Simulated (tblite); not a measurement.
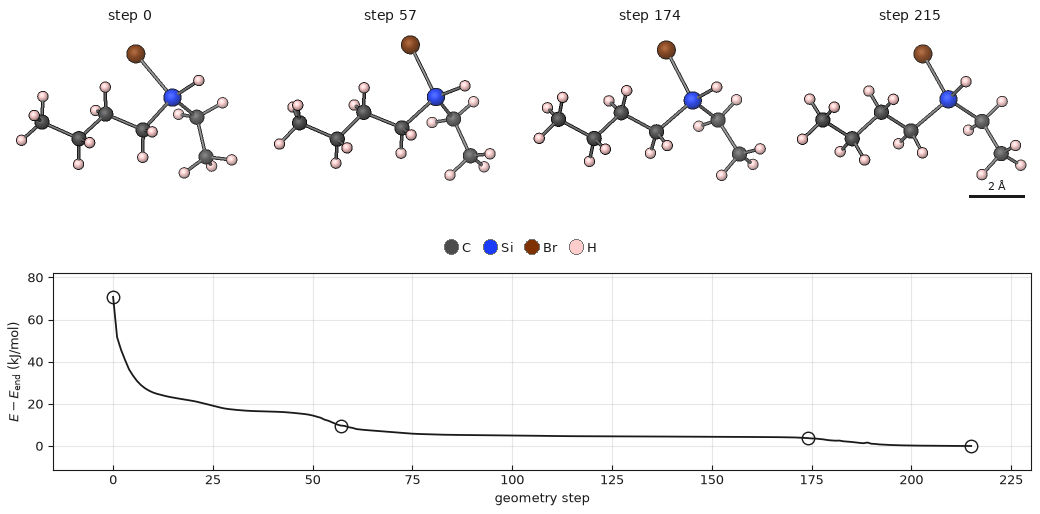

Frames of a relaxation of C6H15BrSi, marked on the history of the run. A ball-and-stick model, seen from a free direction.

Level of theory: tblite, GFN2-xTB geometry optimisation, gas phase. 

> What happens along the run?

The atom that moves furthest after the best rigid fit is an H atom (1.57 Å). Largest moves by element: H 1.57 Å, C 0.86 Å, Br 0.71 Å, Si 0.39 Å. Near-neighbour distances that change, for instance: C–Si 1.842 → 1.897 Å, C–H 1.133 → 1.088 Å, Br–Si 2.267 → 2.237 Å, H–Si 1.489 → 1.462 Å. Bond angles that change, for instance: C–C–Si 106.9° → 113.3°, C–C–H 104.8° → 110.8°, Si–C–H 114.5° → 110.0°. Among other motions, groups turn about C–C by about 55°, C–Si by about 55°, C–Si by about 30°. After 215 geometry steps the energy has fallen by 70.8 kJ/mol. The run took 3.8 s on 1 thread of Arm Neoverse N1 (shared host). From step 0 to 57: Br and H atoms move most (0.68 Å), energy −61.1 kJ/mol. From step 57 to 174: H atoms move most (0.58 Å), energy −5.97 kJ/mol. From step 174 to 215: Br and H atoms move most (0.77 Å), energy −3.74 kJ/mol.

| step | E − E(0), kJ/mol |
| --- | --- |
| 0 | 0.00 |
| 1 | -19.15 |
| 2 | -25.18 |
| 3 | -29.96 |
| 4 | -34.43 |
| 5 | -37.41 |
| 6 | -39.95 |
| 7 | -41.91 |
| 8 | -43.39 |
| 9 | -44.52 |
| 10 | -45.39 |
| 21 | -49.78 |
| 32 | -53.84 |
| 42 | -54.62 |
| 53 | -58.30 |
| 64 | -63.32 |
| 75 | -64.95 |
| 86 | -65.53 |
| 96 | -65.67 |
| 107 | -65.97 |
| 118 | -66.16 |
| 129 | -66.24 |
| 139 | -66.31 |
| 150 | -66.43 |
| 161 | -66.52 |
| 172 | -66.82 |
| 183 | -68.56 |
| 193 | -70.15 |
| 204 | -70.66 |
| 215 | -70.78 |
